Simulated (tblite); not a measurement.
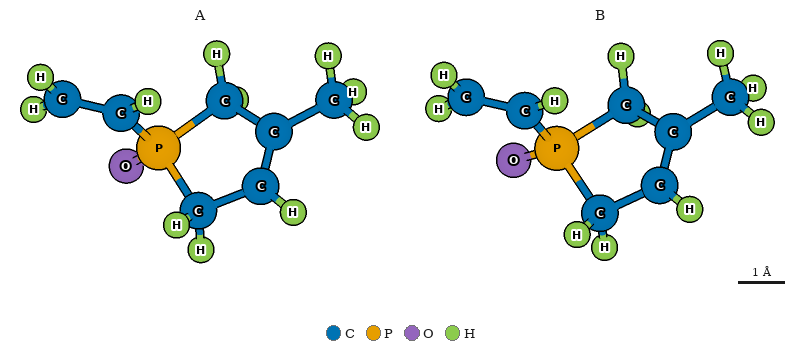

Two geometries of C7H11OP, drawn at one scale. One is the start of a relaxation, the other its converged end. A ball-and-stick model, seen face on.

All numbers below come from GFN2-xTB geometry optimisation, gas phase in tblite 0.8.0. 

Q: Which geometry has the lower energy?

A: Structure B is the relaxed one. After 85 geometry steps the energy has fallen by 29.3 kJ/mol. The largest move after the best rigid fit is that of an H atom, 0.37 Å. Largest moves by element: H 0.37 Å, O 0.35 Å, C 0.18 Å, P 0.05 Å. Some distances before and after: C–P 1.750 → 1.813 Å, O–P 1.524 → 1.466 Å, C–P 1.805 → 1.848 Å, C–C 1.346 → 1.328 Å. Among the angles between lasting bonds that change: C–P–O 123.0° → 115.0°, O–P–C 112.5° → 118.0°, C–C–H 117.7° → 123.2°.

The GFN2-xTB geometry optimisation behind this (20 atoms in its input) took 0.55 s of wall time on one thread of Arm Neoverse V2, with a peak memory of 0.18 GiB. The host was shared with other jobs, which can slow a run.
